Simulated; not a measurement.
# CuSb2 (built on the sites of a database entry of Sb2Au): vibrational entropy S against temperature, fitted and tested on a withheld row

System: CuSb2 (built on the sites of a database entry of Sb2Au), 2 Sb and 1 Cu in the cell, space group Fm-3m. Cell as run: a = 4.596, b = 4.596, c = 4.596 Å, angles 60.0, 60.0, 60.0°, 3 atoms. From the study “CuSb2 (built on the sites of a database entry of Sb2Au): phonons and vibrational spectra”.

Method: DFT PBEsol, scalar-relativistic, plane waves, PAW. Settings shared by all rows: cutoff 420 eV, 10×10×10 k-mesh, 2×2×2 q-mesh, Methfessel-Paxton occupations, smearing width 0.15 eV. The program's warnings: eigensolver not converged. The phonon runs are without spin polarisation, although the cell has an odd electron count. Spin-orbit coupling is left out, which can matter for the heavy elements here. A phonon run warned that its eigensolver left some bands unconverged in a pass. The starting cell was built on a prototype and not taken from a measurement, so the phase need not exist. These are harmonic frequencies at zero temperature: anharmonic shifts, linewidths and thermal expansion are left out.

Harmonic thermodynamic functions per atom, from the density of states. Interpolated from a 2×2×2 q mesh.

The table, with one value held back:

```csv
temperature (K),vibrational entropy S (J/mol-atom/K)
0,0.00
50,9.00
100,21.94
200,37.92
300,47.78
400,54.87
500,?
600,64.92
700,68.75
800,72.07
900,75.00
1000,77.62
```

**Question.** What vibrational entropy S should the row at temperature = 500 K hold? Fit a suitable law to the other rows.

**Law.** At high temperature the harmonic entropy is S = 3R [ln(T/θ₀) + 1] + b/T², with kθ₀ the geometric mean of ħω, so S − 3R ln T is a straight line in 1/T² (3R = 24.943 J/(mol K), T in K). Only rows from 300 K up are used. In symbols, S − 3R ln T = c0 + c1 (10⁴/T²), with vibrational entropy S in J/mol-atom/K.

**Fit.** Least squares on 7 rows: the means are 0.0371096 for 10⁴/T² and -94.6273 for S − 3R ln T; the sums about the means are Sxx = 0.00829651 and Sxy = 0.0154481. So c1 = Sxy/Sxx = 1.862 and c0 = -94.6273 − c1 × 0.0371096 = -94.6964.

```csv
temperature (K),10⁴/T²,S − 3R ln T,computed,fit,computed − fit
300,0.11111,-94.4917,47.78,47.782,-0.002
400,0.0625,-94.5775,54.87,54.867,0.003
600,0.027778,-94.6412,64.92,64.916,0.004
700,0.020408,-94.6562,68.75,68.748,0.002
800,0.015625,-94.6669,72.07,72.070,0.000
900,0.012346,-94.6749,75.00,75.001,-0.001
1000,0.01,-94.6829,77.62,77.625,-0.005
```

The intercept is 3R (1 − ln θ₀), so θ₀ = exp(1 − c0/3R) = 121 K, or 84.2 cm⁻¹.

**Prediction.** At temperature = 500 K, 10⁴/T² = 0.04, the fit gives S − 3R ln T = -94.6219, so the law predicts 60.392 J/mol-atom/K. The computed value is 60.39 J/mol-atom/K, within one unit of its last digit of the prediction. The row lies between fitted rows, so this is an interpolation.

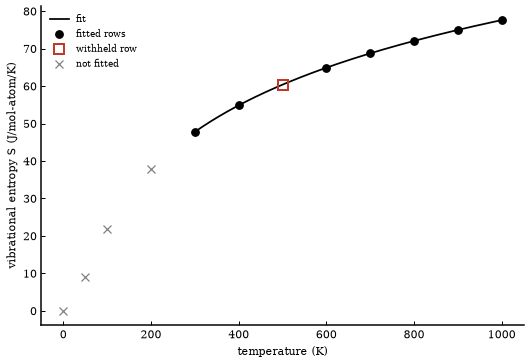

The rows, the fitted law and the withheld row.

Cost of the run (DFPT phonons, PBEsol, CuSb2, 3 atoms, k-mesh 10×10×10, cutoff 420 eV, q-mesh 2×2×2): 1.7 min of wall time on 4 threads of Arm Neoverse V1, shared host.

[Logs are printed without paths, hosts, clocks, repeated set-up lines and the standing remarks that a program may print on its own settings, such as how far it seeks lower states.]

[Hosts, paths, dates, database ids (printed as entryN), source tags and the programs' standing remarks are cut or masked in the printed files.]
